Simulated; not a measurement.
# Zr2CF2 monolayer: relaxing the cell for a phonon run

Aim: bring Zr2CF2 monolayer to small forces and stress, as phonons need.

Program: an electronic-structure code. Level of theory: DFT PBE, scalar-relativistic, plane waves, PAW. Results are calculated unless marked as measured.

## Step 1: Starting point

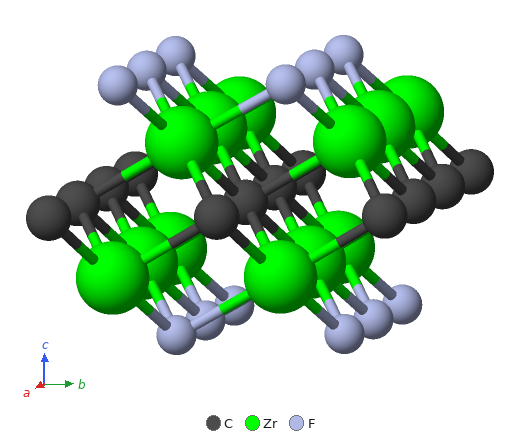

The cell as given, slightly off an axis (carbon dark grey, zirconium green, fluorine light blue). 3×2×1 cells are drawn. Some periodic images of atoms are drawn too.

The cell holds 5 atoms: 1 C, 2 Zr and 2 F. Its edges and angles: a = 3.300 Å, b = 3.300 Å, c = 20.000 Å, α = 90.0°, β = 90.0°, γ = 120.0°. Vacuum lies along c.

## Step 2: A coarse first look

First a cheap look: the gap decides the mesh and the occupations, the pressure tells how far the cell has to move.

The program solves this slab on a cell height of its own, 33.2 Å, in place of the one typed.

input.yaml reads:

```yaml
crystal:
  lattice:
    - [3.3, 0.0, 0.0]
    - [-1.65, 2.85788, 0.0]
    - [0.0, 0.0, 20.0]
  atoms:
    - { symbol: C, position: [0.0, 0.0, 0.5] }
    - { symbol: Zr, position: [0.333333, 0.666667, 0.56] }
    - { symbol: Zr, position: [0.666667, 0.333333, 0.44] }
    - { symbol: F, position: [0.666667, 0.333333, 0.6175] }
    - { symbol: F, position: [0.333333, 0.666667, 0.3825] }
  periodic: [true, true, false]
kpoints:
  mp_grid: { grid: [6, 6, 1] }
hamiltonian:
  xc: pbe
scf:
  occupations: { method: gaussian, width: 0.1 }
output:
  forces: true
  stress: true
  eigenvalues: true
```

Started as:

```console
$ dft run input.yaml --threads 8 --pin off --max-ram 14336MiB --backend cpu --events-out ev --progress --plain --runs-dir out
```

Numbers of over 12 decimals in the logs are rounded to 6 here.

Log:

```text
[...]
k-point 1: bands = [... 17 lower, -6.7267, -6.4505, -5.9493, -3.3886, -2.1328, -1.8814, -1.1120 (-1.1120°), -0.9615, ... 1 higher]
  k-point 2: bands = [... 17 lower, -6.9537, -6.3052, -5.9477, -4.3701, -1.0068, -0.7422, -0.6762, 0.1469, ... 1 higher]
  k-point 6: bands = [... 17 lower, -6.8425, -6.8425, -6.1912, -2.4218, -1.5949, -1.5949, 0.0441, 0.4174, ... 1 higher]
  ° read free of the cell's end (the report's vacuum.weakly_bound_levels)
[key lines of the parts left out:]
SCF converged after 7 iterations
Free energy (F): -10240.742425 eV
Fermi energy:    -2.942505 eV
P = ½ c Tr σ = 6.2225 N/m
```

It took 1.4 s on 8 threads of Intel Xeon 6975P-C (Granite Rapids), shared host; peak memory 0.74 GiB; 5.3 s of CPU time.

Numbers from this step:

| Property | Result |
| --- | --- |
| gap on the k-mesh | 0 eV |
| area per atom | 1.886 Å² |

The coarse mesh shows no gap.

## Step 3: Coarse relaxation

A rough relaxation comes first, because large forces or stress need no tight tolerances yet.

The program solves this slab on a cell height of its own, 33.2 Å, in place of the one typed.

input.yaml, as its differences from that of step 2:

```diff
@@ -13,3 +13,3 @@
 kpoints:
-  mp_grid: { grid: [6, 6, 1] }
+  mp_grid: { grid: [9, 9, 1] }
 hamiltonian:
@@ -22 +22,6 @@
   eigenvalues: true
+relax:
+  adjacent_minimum: "off"
+  f_tol: 0.05
+  max_steps: 80
+  cell: { stress_2d_tol: 0.02 }
```

Log:

```text
[...]
Crystal: 5 atoms, lattice volume = 313.109 Å³
Basis set: ecut = 420 eV, 6243 PW (Γ), exchange–correlation on 48×48×450 points (8 copies of the dense FFT grid, shifted against one another)
Bands: 26, of which v1, the nominal top of the filled ones, is band 21 counted from 1 (20 counted from 0)
Symmetry: 12 space group operations
[...]
cell:  # Å, volume = 314.2099 Å³
    - [3.305793, 0, 0]
    - [-1.652896, 2.862900, 0]
    - [0, 0, 33.2]
  atoms:
    - { symbol: C, position: [0, 0, 0.301205] }
    - { symbol: Zr, position: [0.333333, 0.666667, 0.338135] }
    - { symbol: Zr, position: [0.666667, 0.333333, 0.264275] }
    - { symbol: F, position: [0.666667, 0.333333, 0.378410] }
    - { symbol: F, position: [0.333333, 0.666667, 0.224000] }
[key lines of the parts left out:]
SCF converged after 5 iterations
Free energy (F): -10241.087022 eV
Fermi energy:    -4.117817 eV
P = ½ c Tr σ = 0.0018 N/m
```

Wall time 16 s (8 threads); peak memory 0.96 GiB.

Step by step:

```tsv
step	energy less that of the first step (eV)	largest force component (eV/Å)	volume (Å³)
1	0.0000	1.8907	313.11
2	-0.3686	0.4735	313.81
3	-0.3761	0.1226	315.78
4	-0.3784	0.0198	314.26
5	-0.3785	0.0059	314.19
6	-0.3785	0.0004	314.12
7*	-0.3792	0.0003	314.12
8	-0.3791	0.0001	314.21
9*	-0.3792	0.0001	314.21
```

Relaxation steps marked * repeat the geometry before them on a plane-wave basis chosen anew for their cell, so energy and pressure can jump there.

Forces are held to the 12 operations that the run works with; a distortion that breaks them can't arise in this run.

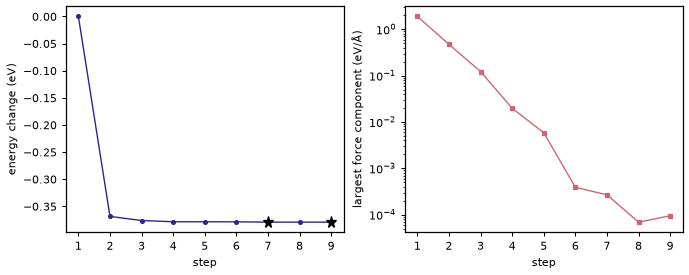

Energy and largest force along the relaxation. Stars mark steps on a basis chosen anew.

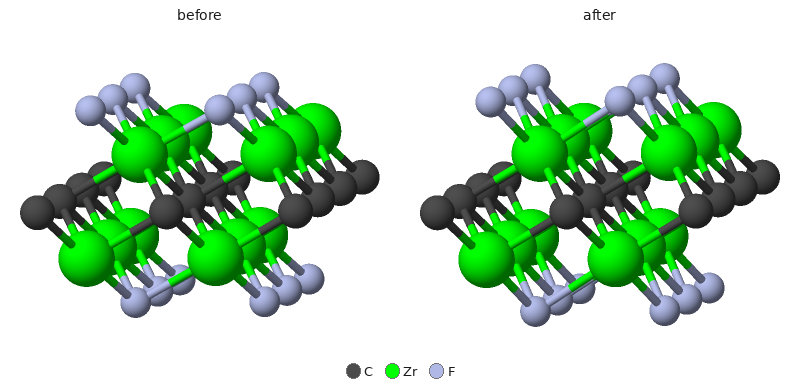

The structure before and after the relaxation, drawn at the same scale.

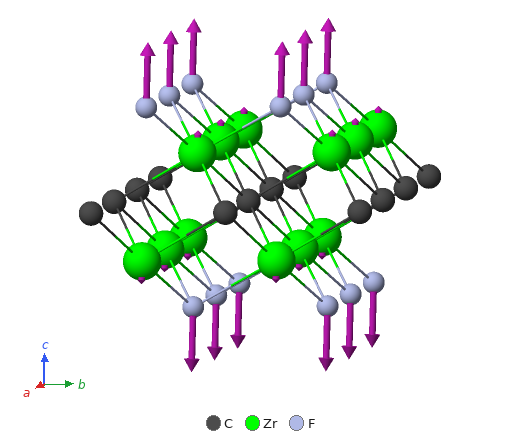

Displacements in the relaxation, exaggerated, measured against the changing cell; the longest in the cell stands for 0.21 Å. 3×2×1 cells are drawn. Some periodic images of atoms are drawn too.

```tsv
cell as run	before	after	change
a (Å)	3.300	3.306	+0.2 %
b (Å)	3.300	3.306	+0.2 %
```

The atoms that moved most (Å, along periodic axes as changes of fractional coordinates times the final cell, across vacuum about the mean position):

```tsv
atom	dx	dy	dz	length
F4	0.000	0.000	0.213	0.213
F5	0.000	0.000	-0.213	0.213
Zr3	0.000	0.000	-0.026	0.026
Zr2	0.000	0.000	0.026	0.026
```

This step gave:

```
area per atom : 1.893 Å²
```

The relaxation ends with a largest force component of 9.5e-5 eV/Å.

## Step 4: Bringing the structure to rest

The cell and atoms are relaxed, since residual forces and stress would shift the frequencies.

input.yaml reads:

```yaml
crystal:
  lattice:
    - [3.3057925778, 0.0, 0.0]
    - [-1.6528962889, 2.862900352, 0.0]
    - [0.0, 0.0, 33.2]
  atoms:
    - { symbol: C, position: [0.0, 0.0, 0.3012048193] }
    - { symbol: Zr, position: [0.3333333333, 0.6666666667, 0.338134802] }
    - { symbol: Zr, position: [0.6666666667, 0.3333333333, 0.2642748366] }
    - { symbol: F, position: [0.6666666667, 0.3333333333, 0.3784098198] }
    - { symbol: F, position: [0.3333333333, 0.6666666667, 0.2239998187] }
  periodic: [true, true, false]
kpoints:
  mp_grid: { grid: [12, 12, 1] }
hamiltonian:
  xc: pbe
scf:
  occupations: { method: gaussian, width: 0.1 }
output:
  forces: true
  stress: true
  eigenvalues: true
  write_density: true
  write_potential: true
  elf: true
  volumetric_format: npy
relax:
  adjacent_minimum: "off"
  f_tol: 0.005
  max_steps: 80
  cell: { stress_2d_tol: 0.02 }
```

Log:

```text
[...]
Crystal: 5 atoms, lattice volume = 314.210 Å³
Basis set: ecut = 420 eV, 6243 PW (Γ), exchange–correlation on 48×48×450 points (8 copies of the dense FFT grid, shifted against one another)
Bands: 26, of which v1, the nominal top of the filled ones, is band 21 counted from 1 (20 counted from 0)
[... 1 set-up line as in the run before ...]
[...]
k-points: 19 of 144
[...]
SCF iter   1: F=—  HF=-10241.084593 eV  |F-HF|=—  |Δ(HF+E_count)|=         —  Δρ=2.97e-3  dr2=2.54e-2  ethr=1.77e-3  ⟨swp⟩=9.9  Hψ=3306  notcnv=0
[...]
SCF iter   7: F=-10241.079380 eV  HF=-10241.079380 eV  |F-HF|=3.46e-8  |Δ(HF+E_count)|=   4.94e-7  Δρ=2.07e-6  dr2=1.77e-8  ethr=2.38e-10  ⟨swp⟩=22.6  Hψ=5801  notcnv=0
SCF 1 converged in 7 iterations: F = -10241.079380 eV  dr2 = 1.77e-8
[...]
relax step   1: F+E_penalty+E_count = -10241.07937960 eV  Δ(F+E_penalty+E_count) = +0.000e0 eV  max|allowed force component| = 1.478e-1 eV/Å  Δτ_max = 0.0000 Å  P = -0.072 N/m  Ω = 314.210 Å³  fix = [c, alpha, beta]  reactions: c -0.000 N/m  (7 SCF iters, dr2 threshold 1.00e-7 eV, accepted)
Crystal: 5 atoms, lattice volume = 313.274 Å³
[...]
SCF iter   5: F=-10241.078561 eV  HF=-10241.078561 eV  |F-HF|=1.49e-7  |Δ(HF+E_count)|=   9.94e-7  Δρ=1.40e-5  dr2=4.10e-7  ethr=1.19e-9  ⟨swp⟩=20.6  Hψ=6499  notcnv=0
SCF 2 converged in 5 iterations: F = -10241.078561 eV  dr2 = 4.10e-7
relax step   2: F+E_penalty+E_count = -10241.07856085 eV  Δ(F+E_penalty+E_count) = +8.188e-4 eV  max|allowed force component| = 2.183e-1 eV/Å  Δτ_max = 0.0149 Å  P = -0.089 N/m  Ω = 313.274 Å³  energy of the carried Pulay correction = +5.444e-4 eV  fix = [c, alpha, beta]  (5 SCF iters, dr2 threshold 5.00e-7 eV, rejected (line search))
Crystal: 5 atoms, lattice volume = 314.051 Å³
[...]
SCF iter  10: F=-10241.080228 eV  HF=-10241.080228 eV  |F-HF|=2.18e-11  |Δ(HF+E_count)|=  3.27e-11  Δρ=1.50e-8  dr2=4.80e-13  ethr=1.00e-12  ⟨swp⟩=11.7  Hψ=3562  notcnv=0
SCF 3 converged in 10 iterations: F = -10241.080228 eV  dr2 = 4.80e-13
relax step   3: F+E_penalty+E_count = -10241.08022826 eV  Δ(F+E_penalty+E_count) = -8.487e-4 eV  max|allowed force component| = 7.919e-3 eV/Å  Δτ_max = 0.0047 Å  P = -0.057 N/m  Ω = 314.051 Å³  energy of the carried Pulay correction = +9.221e-5 eV  fix = [c, alpha, beta]  reactions: c -0.000 N/m  (10 SCF iters, accepted)
[...]
relax step   4: F+E_penalty+E_count = -10241.08033548 eV  Δ(F+E_penalty+E_count) = -1.072e-4 eV  max|allowed force component| = 2.999e-3 eV/Å  Δτ_max = 0.0015 Å  P = -0.014 N/m  Ω = 313.887 Å³  energy of the carried Pulay correction = +1.875e-4 eV  fix = [c, alpha, beta]  reactions: c -0.000 N/m  (5 SCF iters, dr2 threshold 3.92e-9 eV, accepted)
[...]
SCF iter   5: F=-10241.080127 eV  HF=-10241.080127 eV  |F-HF|=2.18e-11  |Δ(HF+E_count)|=  5.82e-11  Δρ=2.20e-8  dr2=8.34e-13  ethr=1.00e-12  ⟨swp⟩=13.8  Hψ=3616  notcnv=0
SCF 5 converged in 5 iterations: F = -10241.080127 eV  dr2 = 8.34e-13
relax step   5: F+E_penalty+E_count = -10241.08012731 eV  Δ(F+E_penalty+E_count) = +2.082e-4 eV  max|allowed force component| = 3.036e-3 eV/Å  Δτ_max = 0.0000 Å  P = -0.019 N/m  Ω = 313.887 Å³  fix = [c, alpha, beta]  reactions: c -0.000 N/m  stress off target by 1.95e-2 N/m on what of the cell is left free  SCF on the basis re-selected at this cell (its energy is not comparable with the rows above)  (5 SCF iters)
basis re-selected at this cell: Δ(F+E_penalty+E_count) = +2.082e-4 eV, ΔP = -0.006 N/m vs the last step (what re-selecting the basis moved, of the pressure what is left beyond the Pulay correction that the steps carried, after the strain that the cell walked since its last selection, with what the two solves' SCF thresholds leave and, on support functions, any second-order correction that the steps lacked; it is no m [...]
WARN: The output density's exchange-correlation potential varies sharply where the density is thin. Do not read a vacuum level from v_tot or v_xc, or from such a field of the output density. On a cell that repeats whose density bears no net charge and no dipole along the vacuum's axis use v_es (v_loc + v_h of the components); under efield.dipole_correction with no amplitude use v_es + v_field, which holds any externa [...]
SCF converged after 5 iterations
Free energy (F): -10241.080127 eV
[...]
Internal energy: -10241.072998 eV  (E = F + TS)
E sigma→0 (E₀):  -10241.076563 eV
Entropy (-TS):   -0.007130 eV (-1.426 meV/atom)
Fermi energy:    -3.987999 eV
[...]
--- Forces (eV/Å), atoms counted from 1 ---
  atom   1  C      0.00000000     0.00000000     0.00000000
  atom   2  Zr    -0.00000000    -0.00000000    -0.00152643
  atom   3  Zr     0.00000000     0.00000000     0.00152643
  atom   4  F      0.00000000    -0.00000000    -0.00303589
  atom   5  F      0.00000000     0.00000000     0.00303589
  max |Σ_I F_I| component: 9.25e-18 eV/Å
--- 2D stress c σ (N/m, compression-positive) ---
       -0.019496       0.000000      -0.000000
        0.000000      -0.019496       0.000000
       -0.000000       0.000000      -0.000000
  P = ½ c Tr σ = -0.0195 N/m
--- Band table (eV; the first three rows and the last of 19) ---
  k-point 0: bands = [... 17 lower, -8.2379, -7.0457, -7.0457, -3.8195, -3.8195, -3.5317, -2.1225, -1.7524, ... 1 higher]
  k-point 1: bands = [... 17 lower, -8.1687, -7.2326, -7.0619, -4.0648, -3.6740, -3.4721, -1.9681, -1.8440, ... 1 higher]
  k-point 2: bands = [... 17 lower, -8.0092, -7.6161, -7.0876, -4.6071, -3.2585, -3.2574, -1.9857, -1.9025, ... 1 higher]
  k-point 18: bands = [... 17 lower, -8.0596, -8.0596, -7.3374, -3.5678, -2.7869, -2.7869, -1.3725, -0.9227, ... 1 higher]
--- Relaxed structure (4 steps of the walk, 3 accepted, 1 SCFs on fresh bases) ---
[...]
cell:  # Å, volume = 313.8870 Å³
    - [3.304093, 0.0, 0]
    - [-1.652047, 2.861429, 0]
    - [0, 0, 33.2]
  atoms:
    - { symbol: C, position: [0, 0, 0.30120481928] }
    - { symbol: Zr, position: [0.333333, 0.666667, 0.338284] }
    - { symbol: Zr, position: [0.666667, 0.333333, 0.264125] }
    - { symbol: F, position: [0.666667, 0.333333, 0.378401] }
    - { symbol: F, position: [0.333333, 0.666667, 0.224009] }
```

Run time: 11 s. Hardware: 8 threads; peak memory 0.99 GiB.

Little changed from the start: no atom moved by 0.005 Å and no cell edge by 0.1 %.

Numbers from this step:

* area per atom: 1.891 Å²

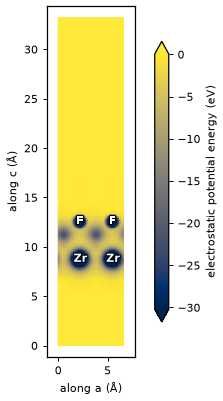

Electrostatic potential energy in the ac plane at fractional y = 0.333, with atoms of Zr and F within 0.2 Å of it. With pseudopotentials it is smooth inside the atoms' cores, unlike the true potential.

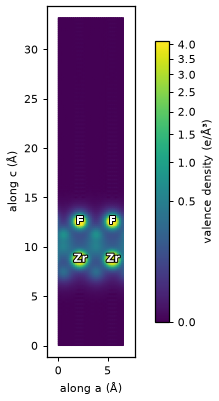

Valence density in the ac plane at fractional y = 0.333, with atoms of Zr and F within 0.2 Å of it. It is the smooth field of the valence electrons, not physical close to the nuclei. The colour scale is stretched toward low values.

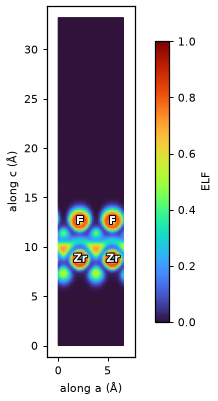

ELF in the ac plane at fractional y = 0.333, with atoms of Zr and F within 0.2 Å of it. It is the smooth field of the valence electrons, not physical close to the nuclei.

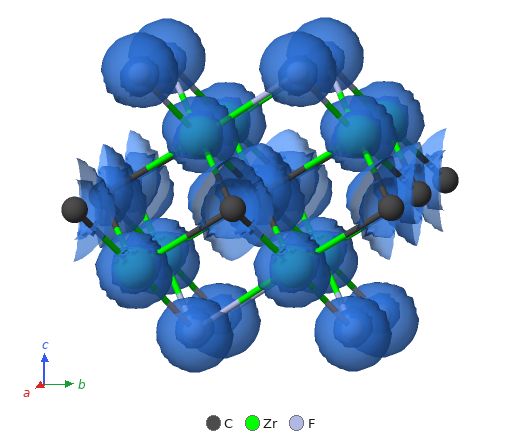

Surface of ELF = 0.75. 2×2×1 cells are drawn.

## Step 5: Tight relaxation

Phonons need a cell at rest on their own settings, so the relaxation is repeated with tight tolerances on forces and stress, using the mesh and the filling of the phonon run that follows.

input.yaml, the sections that differ from step 4:

```yaml
crystal:
  lattice:
    - [3.3040934324, 0.0, 0.0]
    - [-1.6520467162, 2.861428849, 0.0]
    - [0.0, 0.0, 33.2]
  atoms:
    - { symbol: C, position: [0.0, 0.0, 0.3012048193] }
    - { symbol: Zr, position: [0.3333333333, 0.6666666667, 0.3382843662] }
    - { symbol: Zr, position: [0.6666666667, 0.3333333333, 0.2641252724] }
    - { symbol: F, position: [0.6666666667, 0.3333333333, 0.3784007723] }
    - { symbol: F, position: [0.3333333333, 0.6666666667, 0.2240088663] }
  periodic: [true, true, false]
scf:
  occupations: { method: methfessel_paxton, width: 0.15 }
relax:
  adjacent_minimum: "off"
  f_tol: 0.001
  max_steps: 60
  cell: { stress_2d_tol: 0.002 }
# kpoints, hamiltonian, output: as in step 4
```

Log:

```text
[...]
Crystal: 5 atoms, lattice volume = 313.887 Å³
Basis set: ecut = 420 eV, 6243 PW (Γ), exchange–correlation on 48×48×450 points (8 copies of the dense FFT grid, shifted against one another)
Bands: 26, of which v1, the nominal top of the filled ones, is band 21 counted from 1 (20 counted from 0)
[... 1 set-up line as in the run before ...]
[...]
k-points: 19 of 144
[...]
cell:  # Å, volume = 313.8742 Å³
    - [3.304026, 0.0, 0]
    - [-1.652013, 2.861370, 0]
    - [0, 0, 33.2]
  atoms:
    - { symbol: C, position: [0, 0, 0.3012048193] }
    - { symbol: Zr, position: [0.333333, 0.666667, 0.338274] }
    - { symbol: Zr, position: [0.666667, 0.333333, 0.264135] }
    - { symbol: F, position: [0.666667, 0.333333, 0.378385] }
    - { symbol: F, position: [0.333333, 0.666667, 0.224024] }
[key lines of the parts left out:]
SCF converged after 6 iterations
Free energy (F): -10241.076451 eV
Fermi energy:    -3.990922 eV
P = ½ c Tr σ = -0.0014 N/m
```

The job ended after 11 s (8 threads; peak memory 1 GiB).

Little changed from the start: no atom moved by 0.005 Å and no cell edge by 0.1 %.

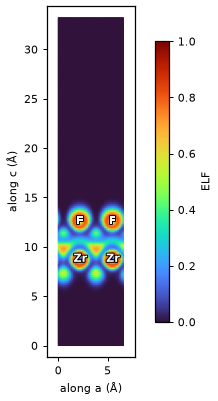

ELF in the ac plane at fractional y = 0.333, with atoms of Zr and F within 0.2 Å of it. It is the smooth field of the valence electrons, not physical close to the nuclei.

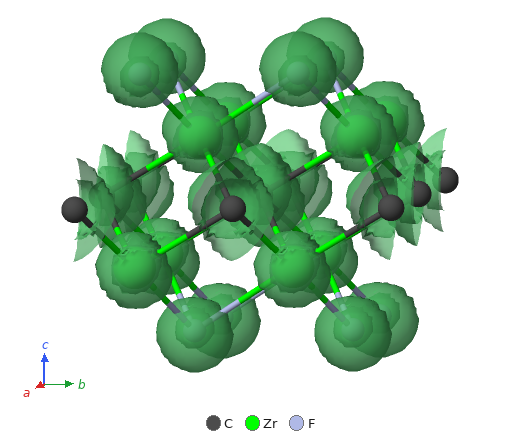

Surface of ELF = 0.75. 2×2×1 cells are drawn.

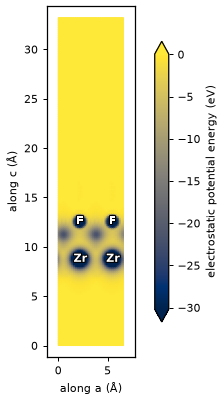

Electrostatic potential energy in the ac plane at fractional y = 0.333, with atoms of Zr and F within 0.2 Å of it. With pseudopotentials it is smooth inside the atoms' cores, unlike the true potential.

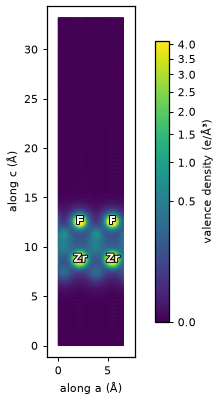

Valence density in the ac plane at fractional y = 0.333, with atoms of Zr and F within 0.2 Å of it. It is the smooth field of the valence electrons, not physical close to the nuclei. The colour scale is stretched toward low values.

The largest force component left is 0.061 meV/Å, within the tolerances set.

## Step 6: Summary of results

```json
{
  "space group after relaxation (within 0.01 Å)": "P-3m1",
  "lattice constant a": "3.304 Å",
  "lattice constant b": "3.304 Å",
  "area per atom": "1.89 Å²"
}
```

In words: The largest force component left is 0.061 meV/Å, within the tolerances set. The relaxation keeps the symmetry of its start, so it says nothing on stability against lower symmetry. The starting cell was built on a prototype and not taken from a measurement.

[Logs are printed without paths, hosts, clocks, repeated set-up lines and the standing remarks that a program may print on its own settings, such as how far it seeks lower states.]

[Hosts, paths, dates, database ids (printed as entryN), source tags and the programs' standing remarks are cut or masked in the printed files.]
